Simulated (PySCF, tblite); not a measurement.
**C₄H₁₂B₂Cl₂Si: geometry, infrared bands and NMR shifts**

Wanted: the infrared bands and NMR shifts of C₄H₁₂B₂Cl₂Si (`B[C@](C)([SiH2]CC)B(Cl)Cl`), by calculation.

The runs use tblite 0.8.0 and PySCF 2.14.0, with density-fitted response routines of our own; the level of theory stands in each step. All values are computed, except where a source is named. Atoms are numbered from 0 throughout.

## (1) The starting structure

21 atoms, charge 0, multiplicity 1; geometry from: force field or distance geometry start.

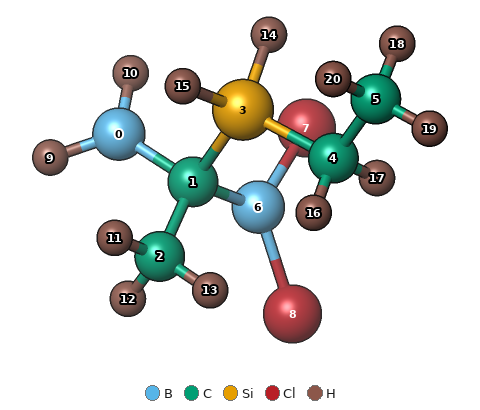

The starting geometry (boron blue, carbon teal, silicon amber, chlorine red, hydrogen brown), atoms numbered.

## (2) Optimising the geometry with GFN2-xTB

Job settings and geometry (Å):

```
{"job": {"kind": "relax", "xc": "GFN2-xTB", "basis": "xTB"}, "charge": 0, "multiplicity": 1}
B     -2.499800    -0.180400     0.932300
C     -1.286800    -0.298700    -0.096300
C     -1.067400    -1.781800    -0.468100
Si     0.261100     0.344900     0.772700
C      1.739900     0.311600    -0.365100
C      2.967200     0.885500     0.312800
B     -1.584100     0.618300    -1.380900
Cl    -1.889200     2.435200    -1.187200
Cl    -1.531000    -0.075600    -3.092800
H     -3.111300    -1.136400     1.286900
H     -2.812900     0.873300     1.377700
H     -0.865500    -2.398700     0.430200
H     -1.990800    -2.188400    -0.952900
H     -0.218400    -1.891400    -1.176200
H      0.029800     1.725800     1.238400
H      0.546900    -0.503700     1.964000
H      1.944200    -0.729900    -0.678900
H      1.504800     0.910800    -1.274700
H      2.790900     1.943300     0.622700
H      3.838200     0.862700    -0.379100
H      3.225300     0.290600     1.217700
```

The run is started by

```bash
$ OMP_NUM_THREADS=1 python probes_run.py task.json out
```

The driver reads the jobs from task.json and runs them one after another.

The log of the run:

```text
step      E/eV     max force
  0    -762.33425    1.894
  1    -762.55358    1.534
  2    -762.72253    0.646
  3    -762.75623    0.437
  4    -762.77946    0.331
  5    -762.78643    0.203
  6    -762.79139    0.179
  7    -762.79427    0.158
  8    -762.79677    0.116
  9    -762.79847    0.110
 10    -762.80036    0.132
 11    -762.80223    0.167
 12    -762.80409    0.157
 13    -762.80571    0.105
 14    -762.80699    0.088
 15    -762.80803    0.080
 16    -762.80904    0.089
 17    -762.81004    0.077
 18    -762.81106    0.079
 19    -762.81207    0.071
 20    -762.81306    0.080
 21    -762.81413    0.098
 22    -762.81533    0.096
 23    -762.81664    0.094
 24    -762.81797    0.101
 25    -762.81925    0.096
 26    -762.82050    0.097
 27    -762.82186    0.088
 28    -762.82336    0.078
 29    -762.82482    0.074
 30    -762.82599    0.081
 31    -762.82682    0.086
 32    -762.82751    0.073
 33    -762.82826    0.064
 34    -762.82913    0.066
 35    -762.82998    0.058
 36    -762.83063    0.052
 37    -762.83099    0.046
 38    -762.83131    0.049
 39    -762.83157    0.035
 40    -762.83186    0.030
 41    -762.83195    0.028
 42    -762.83207    0.026
 43    -762.83215    0.029
 44    -762.83226    0.034
 45    -762.83235    0.032
 46    -762.83243    0.023
 47    -762.83251    0.031
 48    -762.83260    0.034
 49    -762.83267    0.022
 50    -762.83272    0.016
 51    -762.83276    0.016
 52    -762.83281    0.029
 53    -762.83288    0.033
 54    -762.83295    0.024
 55    -762.83300    0.018
 56    -762.83305    0.016
 57    -762.83312    0.029
 58    -762.83321    0.037
 59    -762.83333    0.028
 60    -762.83341    0.021
 61    -762.83347    0.022
 62    -762.83353    0.025
 63    -762.83362    0.032
 64    -762.83372    0.025
 65    -762.83378    0.016
 66    -762.83382    0.013
 67    -762.83387    0.018
 68    -762.83393    0.023
 69    -762.83402    0.026
 70    -762.83410    0.023
 71    -762.83416    0.017
 72    -762.83419    0.014
 73    -762.83422    0.016
 74    -762.83425    0.012
 75    -762.83426    0.009
```

Step by step: (not every step is listed)

```csv
step,energy from step 0 (eV),largest force (eV/Å)
0,0.0000,1.8943
1,-0.2193,1.5341
2,-0.3883,0.6459
3,-0.4220,0.4372
4,-0.4452,0.3312
5,-0.4522,0.2029
6,-0.4571,0.1794
7,-0.4600,0.1584
8,-0.4625,0.1163
14,-0.4727,0.0883
20,-0.4788,0.0805
26,-0.4863,0.0973
32,-0.4933,0.0735
38,-0.4971,0.0493
44,-0.4980,0.0343
50,-0.4985,0.0156
56,-0.4988,0.0161
62,-0.4993,0.0250
68,-0.4997,0.0233
70,-0.4999,0.0226
71,-0.4999,0.0168
72,-0.4999,0.0136
73,-0.5000,0.0156
74,-0.5000,0.0121
75,-0.5000,0.0091
```

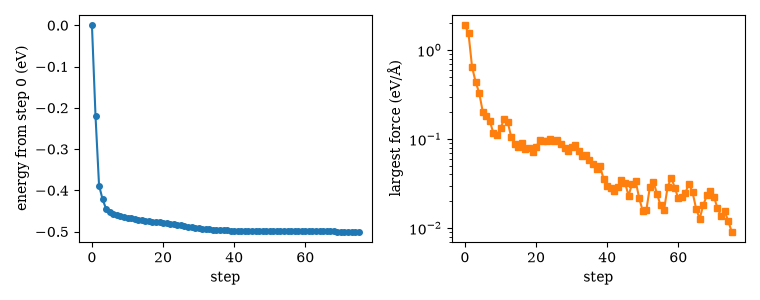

Energy and force, step by step.

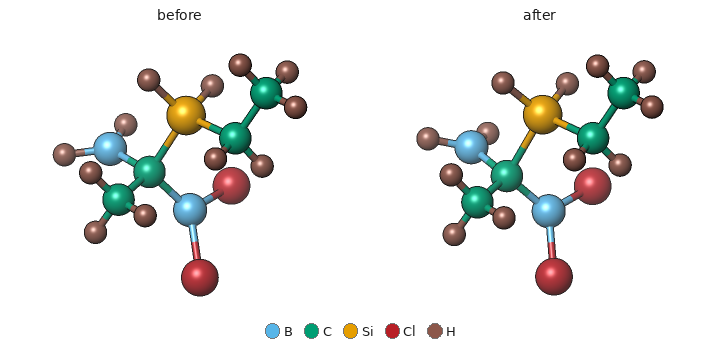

The geometry before (left) and after (right).

Close pairs (by a distance rule), those that changed most:

```csv
bond,before (Å),after (Å),change (Å)
B6–Cl8,1.848,1.728,-0.120
B6–Cl7,1.852,1.733,-0.120
C1–Si3,1.888,1.959,+0.071
C1–B6,1.606,1.555,-0.051
B0–C1,1.595,1.553,-0.041
Si3–C4,1.866,1.902,+0.035
C2–H12,1.119,1.088,-0.031
C5–H18,1.116,1.086,-0.030
```

The end geometry stands in the next job.

## (3) Vibrational analysis with GFN2-xTB

Job settings and geometry (Å):

```
{"job": {"kind": "ir", "xc": "GFN2-xTB", "basis": "xTB"}, "charge": 0, "multiplicity": 1}
B     -2.410720    -0.137446     0.941446
C     -1.347328    -0.329059    -0.174607
C     -1.067287    -1.797525    -0.531613
Si     0.191335     0.363015     0.820476
C      1.690423     0.340303    -0.349140
C      2.943582     0.879786     0.331043
B     -1.557386     0.593480    -1.408622
Cl    -1.634697     2.316331    -1.238737
Cl    -1.709752    -0.039420    -3.009516
H     -2.738542    -1.049713     1.593215
H     -2.875733     0.914433     1.144026
H     -0.840927    -2.376606     0.360510
H     -1.940510    -2.240780    -1.006830
H     -0.235091    -1.889500    -1.227305
H     -0.037716     1.715978     1.331278
H      0.415777    -0.554480     1.949071
H      1.891129    -0.674853    -0.695724
H      1.483466     0.936355    -1.240319
H      2.793734     1.908171     0.647104
H      3.796137     0.848965    -0.344317
H      3.181184     0.289507     1.211737
```

The log of the run:

```text
mode    cm-1     km/mol
  1      27.1      0.15
  2      41.3      0.37
  3      47.4      0.10
  4     102.7      0.62
  5     132.2      2.59
  6     149.3      1.16
  7     167.9      3.04
  8     206.3      0.94
  9     224.1      0.56
 10     227.2      0.81
 11     239.9      0.27
 12     286.4      3.20
 13     324.2      0.46
 14     339.1      1.50
 15     352.4      2.86
 16     449.5     22.42
 17     460.8     25.18
 18     496.3      9.70
 19     600.2      3.78
 20     642.3     20.87
 21     708.8     51.88
 22     725.5    114.73
 23     732.2    167.64
 24     749.3    125.36
 25     771.1    236.62
 26     823.3     44.33
 27     831.0    158.00
 28     866.6     85.18
 29     976.6      9.74
 30    1001.6    109.03
 31    1020.8     15.79
 32    1070.1     25.92
 33    1079.3      5.93
 34    1146.4     10.17
 35    1175.8    108.09
 36    1222.1    122.70
 37    1233.6      3.24
 38    1281.9      7.72
 39    1418.1      1.74
 40    1418.4      5.33
 41    1463.7      1.90
 42    1498.4      9.28
 43    1507.4      5.65
 44    1510.1      1.33
 45    1512.4      9.41
 46    2208.4    373.11
 47    2273.8    198.06
 48    2648.8    111.22
 49    2682.7    128.62
 50    2965.7     33.32
 51    2978.2     28.24
 52    3012.5     22.23
 53    3022.1     37.48
 54    3025.5     33.16
 55    3032.6     13.69
 56    3044.1     43.15
 57    3051.0     23.49
```

Which atoms move in the most intense modes:

| cm⁻¹ | km/mol | atoms |
| --- | --- | --- |
| 732 | 167.6 | H15 21 %, H16 19 %, Si3 16 %, C4 14 % |
| 749 | 125.4 | B6 73 % |
| 771 | 236.6 | H14 47 %, H15 44 % |
| 831 | 158.0 | H10 35 %, H9 34 %, B0 25 % |
| 1222 | 122.7 | H10 28 %, B0 25 %, H9 25 %, C1 16 % |
| 2208 | 373.1 | H15 95 % |
| 2274 | 198.1 | H14 96 % |
| 2683 | 128.6 | H10 56 %, H9 33 %, B0 11 % |

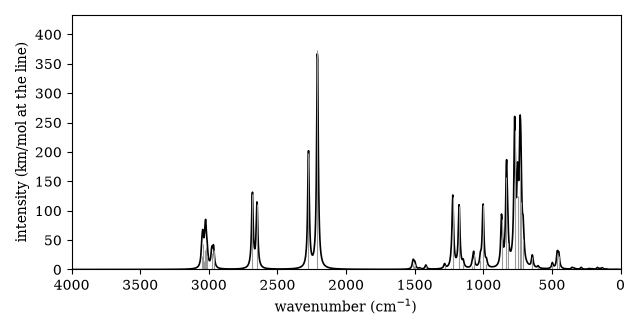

The infrared spectrum from these modes, unscaled. Lines are broadened to a width of 14 cm⁻¹ (Lorentzian).

## (4) Shielding tensors: PBE0/pcSseg-1

Settings changed since step 3:

```diff
@@ -1,2 +1,2 @@
-{"job": {"kind": "ir", "xc": "GFN2-xTB", "basis": "xTB"}, "charge": 0, "multiplicity": 1}
+{"job": {"kind": "nmr", "xc": "PBE0", "basis": "pcSseg-1"}, "charge": 0, "multiplicity": 1}
 B     -2.410720    -0.137446     0.941446
```

Level: GIAO PBE0/pcSseg-1 NMR shielding, non-relativistic, gas phase.

The log of the run:

```text
coarse grid: 18832 points
cycle   1  E = -1418.4438242641  dE =  7.743e-01  |g| = 4.791e-01  |ddm| = 4.038e+00
cycle   2  E = -1418.4319467241  dE =  1.188e-02  |g| = 5.376e-01  |ddm| = 8.843e-01
cycle   3  E = -1418.5058254867  dE = -7.388e-02  |g| = 4.645e-02  |ddm| = 4.899e-01
cycle   4  E = -1418.5063260784  dE = -5.006e-04  |g| = 1.930e-02  |ddm| = 8.211e-02
cycle   5  E = -1418.5064194116  dE = -9.333e-05  |g| = 3.978e-03  |ddm| = 2.720e-02
cycle   6  E = -1418.5064231414  dE = -3.730e-06  |g| = 1.399e-03  |ddm| = 5.536e-03
final grid: 167136 points
cycle   7  E = -1418.5536693401  dE = -5.369e-05  |g| = 9.530e-03  |ddm| = 3.515e-02
cycle   8  E = -1418.5536581850  dE =  1.116e-05  |g| = 1.135e-02  |ddm| = 1.888e-02
cycle   9  E = -1418.5536919457  dE = -3.376e-05  |g| = 1.285e-03  |ddm| = 1.109e-02
cycle  10  E = -1418.5536922797  dE = -3.340e-07  |g| = 3.751e-04  |ddm| = 1.602e-03
cycle  11  E = -1418.5536923156  dE = -3.591e-08  |g| = 7.173e-05  |ddm| = 4.216e-04
cycle  12  E = -1418.5536923169  dE = -1.312e-09  |g| = 2.444e-05  |ddm| = 1.147e-04
cycle  13  E = -1418.5536923171  dE = -1.610e-10  |g| = 6.415e-06  |ddm| = 3.395e-05
converged SCF energy = -1418.5536923171

GIAO shielding tensors (ppm)
atom      isotropic    diamagn.    paramagn.     s11        s22        s33       span
  0 B       22.525     194.380    -171.856    -38.563    -12.012    118.148    156.711
  1 C      117.768     259.822    -142.054     60.241    119.184    173.880    113.640
  2 C      164.756     247.559     -82.803    148.013    166.585    179.670     31.657
  3 Si     392.904     883.134    -490.230    369.101    394.283    415.328     46.227
  4 C      182.770     255.866     -73.096    173.730    180.883    193.698     19.968
  5 C      175.958     244.752     -68.794    168.795    169.437    189.642     20.847
  6 B       41.507     191.511    -150.004     -3.881     45.706     82.698     86.579
  7 Cl     698.690    1149.182    -450.493    435.652    766.489    893.927    458.275
  8 Cl     682.003    1148.550    -466.548    415.439    719.830    910.740    495.301
  9 H       24.585      30.497      -5.912     18.110     27.243     28.402     10.292
 10 H       24.534      30.457      -5.923     17.206     26.863     29.533     12.328
 11 H       30.066      31.470      -1.404     25.621     28.163     36.414     10.793
 12 H       29.451      30.461      -1.009     24.738     27.776     35.840     11.102
 13 H       30.167      32.294      -2.127     27.267     29.140     34.095      6.827
 14 H       27.431      31.855      -4.424     23.635     27.004     31.655      8.020
 15 H       27.980      31.898      -3.918     24.103     26.606     33.231      9.128
 16 H       30.701      34.006      -3.305     24.534     31.427     36.142     11.608
 17 H       30.992      33.640      -2.648     25.100     31.231     36.645     11.545
 18 H       30.739      28.795       1.944     25.638     29.431     37.148     11.510
 19 H       30.179      27.121       3.059     24.738     27.456     38.344     13.606
 20 H       30.862      28.838       2.024     25.807     29.044     37.734     11.927
```

Wall time 2.8 min (1 thread of Intel Xeon at 2.50GHz, shared host); peak memory 1.1 GiB.

Shifts follow as δ = σ(reference) − σ, with reference shieldings (ppm) from runs at the same level and on the same kind of geometry: ¹H TMS 31.72, ¹³C TMS 186.9, ²⁹Si TMS 349.2, ¹¹B BF3·OEt2 100.1, ³⁵Cl HCl 950. The references are single molecules in the gas phase. Atoms listed in one row are averaged.

```csv
atoms,environment,σ (ppm),δ (ppm),δ scaled to CDCl3
C1,fully substituted sp3 carbon bonded to 2 B and Si,117.8,69.2,65.6
C2,methyl carbon,164.8,22.2,19.7
C5,methyl carbon,176.0,11.0,8.8
C4,sp3 CH2 bonded to Si,182.8,4.2,2.1
"H9, H10",hydrogen on a boron bonded to C,24.56,7.16,–
H14,hydrogen on a silicon bonded to 2 C,27.43,4.29,–
H15,hydrogen on a silicon bonded to 2 C,27.98,3.74,–
"H11, H12, H13",hydrogen on a methyl carbon,29.89,1.82,1.82
"H18, H19, H20",hydrogen on a methyl carbon,30.59,1.12,1.16
H16,hydrogen on an sp3 CH2 bonded to Si,30.70,1.02,1.06
H17,hydrogen on an sp3 CH2 bonded to Si,30.99,0.73,0.79
B0,"boron bonded to C, 2 H",22.5,77.5,–
B6,"boron bonded to C, 2 Cl",41.5,58.6,–
Si3,"silicon bonded to 2 C, 2 H",392.9,-43.7,–
"Cl7, Cl8",chlorine bonded to B,690,259,–
```

The scaled column applies a straight-line fit of computed shieldings to shifts measured in CDCl3, with any fitted terms for Cl, Br or S neighbours (root-mean-square error 0.16 ppm for H, 1.9 ppm for C).

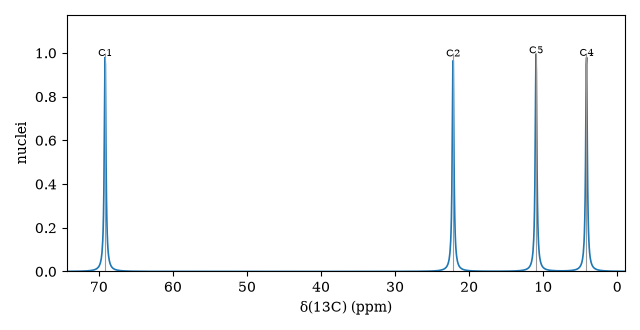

¹³C lines at the computed shifts, without couplings. Lines are broadened to a width of 0.26 ppm (Lorentzian).

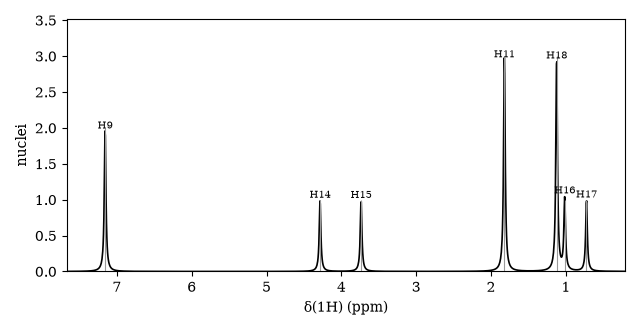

¹H lines at the computed shifts, without couplings. Lines are broadened to a width of 0.03 ppm (Lorentzian).

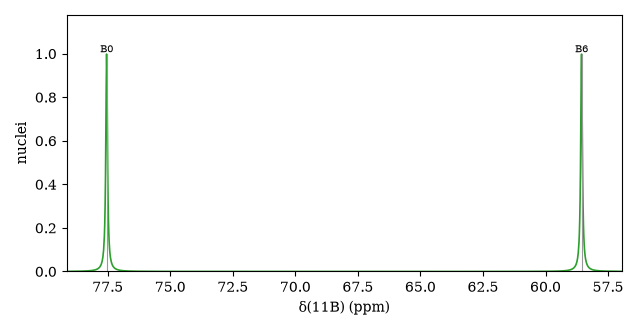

¹¹B lines at the computed shifts, without couplings. Lines are broadened to a width of 0.08 ppm (Lorentzian).

Charges from the same density, by scheme (e):

```csv
atoms,Mulliken,IAO,Hirshfeld,ESP fit
B0,0.14,0.01,0.11,0.31
C1,-0.96,-0.44,-0.19,0.25
C2,-0.17,-0.40,-0.12,-0.39
Si3,0.59,0.77,0.35,0.18
C4,-0.59,-0.52,-0.15,0.10
C5,-0.28,-0.41,-0.11,-0.32
B6,0.53,0.13,0.16,0.01
"Cl7, Cl8",-0.18,-0.05,-0.05,-0.10
```

IAO charges:

B0 0.01; C1 -0.44; C2 -0.40; Si3 0.77; C4 -0.52; C5 -0.41; B6 0.13; Cl7 -0.06; Cl8 -0.04; H9 0.02; H10 0.02; H11 0.14; H12 0.15; H13 0.14; H14 -0.11; H15 -0.12; H16 0.15; H17 0.15; H18 0.14; H19 0.15; H20 0.14

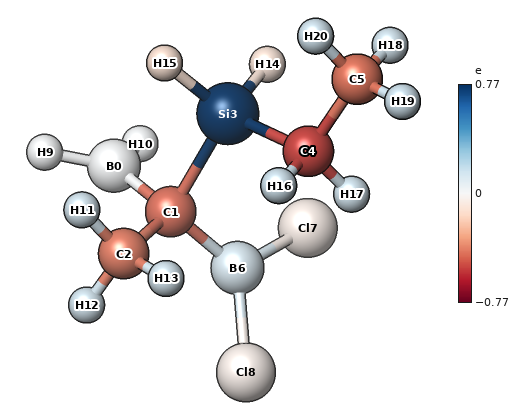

IAO charges, as colours on the atoms.

Mayer bond orders: B0–C1 0.98, C1–C2 1.02, C1–Si3 0.75, Si3–C4 0.91, C4–C5 1.06, C1–B6 0.99, B6–Cl7 1.13, B6–Cl8 1.18.

## (5) Outcome

```
                                                                quantity                                         value
                               strongest single infrared mode (GFN2-xTB)                         2208 cm⁻¹, 373 km/mol
                                            zero-point energy (GFN2-xTB)                                 96.1 kcal/mol
                                  ¹³C shifts against TMS (PBE0/pcSseg-1)                     69.2, 22.2, 11.0, 4.2 ppm
  ¹H shifts against TMS (PBE0/pcSseg-1, means over atoms taken as alike)  7.16, 4.29, 3.74, 1.82, 1.12, 1.02, 0.73 ppm
                             ¹¹B shifts against BF3·OEt2 (PBE0/pcSseg-1)                                77.5, 58.6 ppm
                                 ²⁹Si shifts against TMS (PBE0/pcSseg-1)                                     -43.7 ppm
³⁵Cl shifts against HCl (PBE0/pcSseg-1, means over atoms taken as alike)                                       259 ppm
```

In words: The optimisation took 75 steps and gained 0.500 eV; among the close pairs (by a distance rule), B6–Cl8 changed most, from 1.848 to 1.728 Å. No mode is imaginary among the 57: a minimum at this level. The strongest single mode, at 2208 cm⁻¹, moves mainly H15. Unscaled tight-binding wavenumbers are off by several per cent, some by more. Its intensities can rank the bands wrongly. At PBE0/pcSseg-1: Shielding is most anisotropic at Cl7, Cl8 (span 477 ppm, paramagnetic term -459 ppm).
